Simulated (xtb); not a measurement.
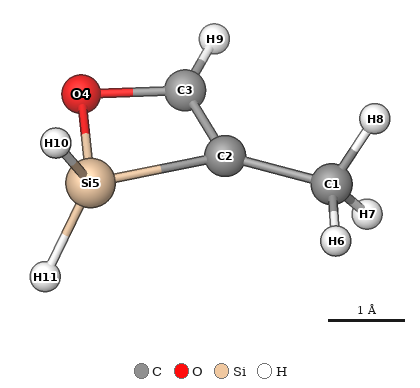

Figure 1. The input geometry (ball-and-stick view, seen at a tilt; atoms are numbered from 1 in the order of the input).

# Geometry relaxation of C$_{3}$H$_{6}$OSi (part 1 of 2)

- system: C$_{3}$H$_{6}$OSi, SMILES CC1=CO[SiH2]1
- method: GFN2-xTB (xtb 6.7.1 later snapshot)

The geometry comes from this level: GFN2-xTB.

### Input file (input.xyz)
```
11

C     -1.63547     0.34324     0.05333
C     -0.19792    -0.04174     0.06487
C      0.43789    -1.05582     0.65697
O      1.78659    -0.93868     0.33454
Si     1.51055     0.45626    -0.58786
H     -1.78673     1.24091    -0.54044
H     -2.24386    -0.45754    -0.36753
H     -1.99020     0.53378     1.06650
H      0.14619    -1.88115     1.28431
H      2.16579     1.59980     0.02222
H      1.80717     0.20094    -1.98691
```

Run as:
```bash
xtb input.xyz --opt vtight --gfn 2 > input.out
```

### Log
```
* xtb version 6.7.1
   ID    Z sym.   atoms
    1    6 C      1-3
    2    8 O      4
    3   14 Si     5
    4    1 H      6-11

           -------------------------------------------------
          |                Calculation Setup                |
           -------------------------------------------------

          program call               : xtb input.xyz --opt vtight --gfn 2
          coordinate file            : input.xyz
          omp threads                :                     1

           -------------------------------------------------
          |                 G F N 2 - x T B                 |
           -------------------------------------------------

      * Hamiltonian:
        H0-scaling (s, p, d)           1.850000    2.230000    2.230000
        zeta-weighting                 0.500000
      * Dispersion:
        s8                             2.700000
        a1                             0.520000
        a2                             5.000000
        s9                             5.000000
      * Repulsion:
        kExp                           1.500000    1.000000
        rExp                           1.000000
      * Coulomb:
        alpha                          2.000000
        third order                    shell-resolved
        anisotropic                    true
        a3                             3.000000
        a5                             4.000000
        cn-shift                       1.200000
        cn-exp                         4.000000
        max-rad                        5.000000

          ...................................................
          :                      SETUP                      :
          :.................................................:
          :  # basis functions                  32          :
          :  # atomic orbitals                  31          :
          :  # shells                           17          :
          :  # electrons                        28          :
          :  max. iterations                   250          :
          :  Hamiltonian                  GFN2-xTB          :
          :  restarted?                      false          :
          :  GBSA solvation                  false          :
          :  PC potential                    false          :
          :  electronic temp.          300.0000000     K    :
          :  accuracy                    1.0000000          :
          :  -> integral cutoff          0.2500000E+02      :
          :  -> integral neglect         0.1000000E-07      :
          :  -> SCF convergence          0.1000000E-05 Eh   :
          :  -> wf. convergence          0.1000000E-03 e    :
          :  Broyden damping             0.4000000          :
          :  net charge                          0          :
          :  unpaired electrons                  0          :
          ...................................................

 iter      E             dE          RMSdq      gap      omega  full diag
   1    -15.3386091 -0.153386E+02  0.667E+00    4.55       0.0  T
   2    -15.4281306 -0.895214E-01  0.286E+00    3.80       1.0  T
   3    -15.4251695  0.296104E-02  0.242E+00    4.25       1.0  T
   4    -15.4385447 -0.133751E-01  0.107E+00    4.13       1.0  T
   5    -15.4382049  0.339722E-03  0.570E-01    4.15       1.0  T
   6    -15.4390632 -0.858249E-03  0.350E-01    4.12       1.0  T
   7    -15.4395359 -0.472669E-03  0.791E-02    4.11       1.0  T
   8    -15.4395348  0.103715E-05  0.243E-02    4.11       1.2  T
   9    -15.4395371 -0.229806E-05  0.732E-03    4.11       4.1  T
  10    -15.4395372 -0.604451E-07  0.387E-03    4.11       7.8  T
  11    -15.4395372 -0.159995E-07  0.772E-04    4.11      39.1  T
  12    -15.4395372 -0.336262E-08  0.253E-04    4.11     119.0  T

   *** convergence criteria satisfied after 12 iterations ***

         #    Occupation            Energy/Eh            Energy/eV
      -------------------------------------------------------------
         1        2.0000           -0.7685487             -20.9133
       ...           ...                  ...                  ...
         8        2.0000           -0.4965529             -13.5119
         9        2.0000           -0.4787547             -13.0276
        10        2.0000           -0.4711057             -12.8194
        11        2.0000           -0.4378025             -11.9132
        12        2.0000           -0.4312628             -11.7353
        13        2.0000           -0.3903507             -10.6220
        14        2.0000           -0.3685165             -10.0278 (HOMO)
        15                         -0.2174240              -5.9164 (LUMO)
        16                         -0.2113625              -5.7515
        17                         -0.1738083              -4.7296
        18                         -0.0967121              -2.6317
        19                         -0.0454018              -1.2354
       ...                                ...                  ...
        31                          0.7148045              19.4508
      -------------------------------------------------------------
                  HL-Gap            0.1510925 Eh            4.1114 eV
             Fermi-level           -0.2929703 Eh           -7.9721 eV

 SCC (total)                   0 d,  0 h,  0 min,  0.005 sec
 SCC setup                      ...        0 min,  0.000 sec (  1.261%)
 Dispersion                     ...        0 min,  0.000 sec (  0.952%)
 classical contributions        ...        0 min,  0.000 sec (  0.165%)
 integral evaluation            ...        0 min,  0.001 sec ( 13.277%)
 iterations                     ...        0 min,  0.003 sec ( 57.037%)
 molecular gradient             ...        0 min,  0.001 sec ( 25.725%)
 printout                       ...        0 min,  0.000 sec (  1.344%)

         :::::::::::::::::::::::::::::::::::::::::::::::::::::
         ::                     SUMMARY                     ::
         :::::::::::::::::::::::::::::::::::::::::::::::::::::
         :: total energy             -15.255141748670 Eh    ::
         :: gradient norm              0.000544429499 Eh/a0 ::
         :: HOMO-LUMO gap              4.111435736299 eV    ::
         ::.................................................::
         :: SCC energy               -15.439529900632 Eh    ::
         :: -> isotropic ES            0.041133803712 Eh    ::
         :: -> anisotropic ES          0.000612718232 Eh    ::
         :: -> anisotropic XC          0.003925674422 Eh    ::
         :: -> dispersion             -0.006236539900 Eh    ::
         :: repulsion energy           0.184388151962 Eh    ::
         :: add. restraining           0.000000000000 Eh    ::
         :: total charge              -0.000000000000 e     ::
         :::::::::::::::::::::::::::::::::::::::::::::::::::::

      -----------------------------------------------------------
     |                   =====================                   |
     |                        A N C O P T                        |
     |                   =====================                   |
     |               Approximate Normal Coordinate               |
     |                Rational Function Optimizer                |
      -----------------------------------------------------------

          ...................................................
          :                      SETUP                      :
          :.................................................:
          :   optimization level         verytight          :
          :   max. optcycles                   220          :
          :   ANC micro-cycles                  20          :
          :   degrees of freedom                27          :
          :.................................................:
          :   RF solver                   davidson          :
          :   write xtbopt.log                true          :
          :   linear?                        false          :
          :   energy convergence         0.1000000E-06 Eh   :
          :   grad. convergence          0.2000000E-03 Eh/α :
          :   maximum RF displ.          1.0000000          :
          :   Hlow (freq-cutoff)         0.1000000E-01      :
          :   Hmax (freq-cutoff)         5.0000000          :
          :   S6 in model hess.         20.0000000          :
          ...................................................

generating ANC from exact Hessian ...
Using Lindh-Hessian (1995)
 Shifting diagonal of input Hessian by    2.7394028581319563E-003
 Lowest  eigenvalues of input Hessian
    0.000000    0.000000    0.000000    0.000000    0.000000    0.000000
    0.010000    0.011304    0.015396    0.017854    0.034635    0.037859
    0.042100    0.069948    0.074703    0.090895    0.091777    0.127352
 Highest eigenvalues
    1.115944    1.140173    1.195312    1.397621    1.612756    1.918982

........................................................................
.............................. CYCLE    1 ..............................
........................................................................

 iter      E             dE          RMSdq      gap      omega  full diag
   1    -15.4395372 -0.154395E+02  0.159E-04    4.11       0.0  T
   2    -15.4395372 -0.119261E-09  0.903E-05    4.11     334.0  T
   3    -15.4395372 -0.579004E-10  0.358E-05    4.11     841.5  T
     SCC iter.                  ...        0 min,  0.001 sec
     gradient                   ...        0 min,  0.001 sec
 * total energy  :   -15.2551417 Eh     change       -0.1075495E-09 Eh
   gradient norm :     0.0005449 Eh/α   predicted     0.0000000E+00 (-100.00%)
   displ. norm   :     0.0062616 α      lambda       -0.8986846E-06
   maximum displ.:     0.0044296 α      in ANC's #3, #5, #2, ...

........................................................................
.............................. CYCLE    2 ..............................
........................................................................

 iter      E             dE          RMSdq      gap      omega  full diag
   1    -15.4394896 -0.154395E+02  0.104E-02    4.11       0.0  T
   2    -15.4394896 -0.183317E-08  0.692E-03    4.11       4.4  T
   3    -15.4394894  0.147658E-06  0.563E-03    4.11       5.4  T
   4    -15.4394896 -0.182126E-06  0.893E-04    4.11      33.7  T
   5    -15.4394896  0.182174E-09  0.679E-04    4.11      44.4  T
     SCC iter.                  ...        0 min,  0.001 sec
     gradient                   ...        0 min,  0.001 sec
 * total energy  :   -15.2551424 Eh     change       -0.6076651E-06 Eh
   gradient norm :     0.0002069 Eh/α   predicted    -0.4486433E-06 ( -26.17%)
   displ. norm   :     0.0032346 α      lambda       -0.1696156E-06
   maximum displ.:     0.0019081 α      in ANC's #2, #5, #1, ...

........................................................................
.............................. CYCLE    3 ..............................
........................................................................

 iter      E             dE          RMSdq      gap      omega  full diag
   1    -15.4395038 -0.154395E+02  0.492E-03    4.11       0.0  T
   2    -15.4395038 -0.215091E-08  0.315E-03    4.11       9.6  T
   3    -15.4395038  0.255545E-08  0.114E-03    4.11      26.6  T
   4    -15.4395038 -0.341694E-08  0.572E-04    4.11      52.7  T
   5    -15.4395038  0.335771E-09  0.401E-04    4.11      75.1  T
     SCC iter.                  ...        0 min,  0.001 sec
     gradient                   ...        0 min,  0.001 sec
 * total energy  :   -15.2551425 Eh     change       -0.1038106E-06 Eh
   gradient norm :     0.0001076 Eh/α   predicted    -0.8269013E-07 ( -20.35%)
   displ. norm   :     0.0012591 α      lambda       -0.4850047E-07
   maximum displ.:     0.0007228 α      in ANC's #2, #1, #11, ...

........................................................................
.............................. CYCLE    4 ..............................
........................................................................

 iter      E             dE          RMSdq      gap      omega  full diag
   1    -15.4395091 -0.154395E+02  0.232E-03    4.11       0.0  T
   2    -15.4395091 -0.906365E-09  0.149E-03    4.11      20.2  T
   3    -15.4395091  0.503381E-08  0.112E-03    4.11      26.9  T
   4    -15.4395091 -0.643988E-08  0.295E-04    4.11     102.3  T
   5    -15.4395091 -0.196978E-09  0.200E-04    4.11     150.4  T
     SCC iter.                  ...        0 min,  0.001 sec
     gradient                   ...        0 min,  0.001 sec
 * total energy  :   -15.2551425 Eh     change       -0.3139101E-07 Eh
   gradient norm :     0.0000490 Eh/α   predicted    -0.2221314E-07 ( -29.24%)
   displ. norm   :     0.0010330 α      lambda       -0.1104389E-07
   maximum displ.:     0.0008826 α      in ANC's #1, #4, #3, ...

   *** GEOMETRY OPTIMIZATION CONVERGED AFTER 4 ITERATIONS ***

------------------------------------------------------------------------
 total energy gain   :        -0.0000007 Eh       -0.0005 kcal/mol
 total RMSD          :         0.0023428 a0        0.0012 Å
 total power (kW/mol):        -0.0004877 (step)   -0.1295 (real)
------------------------------------------------------------------------

 ANCopt (total)                0 d,  0 h,  0 min,  0.015 sec
 optimizer setup                ...        0 min,  0.000 sec (  0.478%)
 model hessian                  ...        0 min,  0.001 sec (  4.749%)
 ANC generation                 ...        0 min,  0.000 sec (  1.251%)
 coordinate transformation      ...        0 min,  0.000 sec (  0.154%)
 single point calculation       ...        0 min,  0.013 sec ( 87.272%)
 optimization log               ...        0 min,  0.000 sec (  1.899%)
 hessian update                 ...        0 min,  0.000 sec (  0.129%)
 rational function              ...        0 min,  0.000 sec (  1.878%)

================
 final structure:
================
11
 xtb: 6.7.1
C           -1.63559099694476        0.34337706232995        0.05315706958578
C           -0.19810123150836       -0.04272957424816        0.06533980030542
C            0.43831528627783       -1.05621727192767        0.65759575489732
O            1.78681576945539       -0.93938826336994        0.33493878247450
Si           1.51014274954104        0.45593269932041       -0.58757208763094
H           -1.78510369957069        1.24156184737341       -0.54065284927857
H           -2.24473974375168       -0.45650013587698       -0.36846071319435
H           -1.99090483626261        0.53393739059565        1.06607861359615
H            0.14792740220669       -1.88200407181906        1.28485628355939
H            2.16514404003015        1.60039192969010        0.02135626953164
H            1.80609526052703        0.20163838793229       -1.98663692384634

 Bond Distances (Angstroems)
```

The xtb run behind this (11 atoms in its input) took 0.05 s of wall time on one thread of Arm Neoverse V1. The host was shared with other jobs.
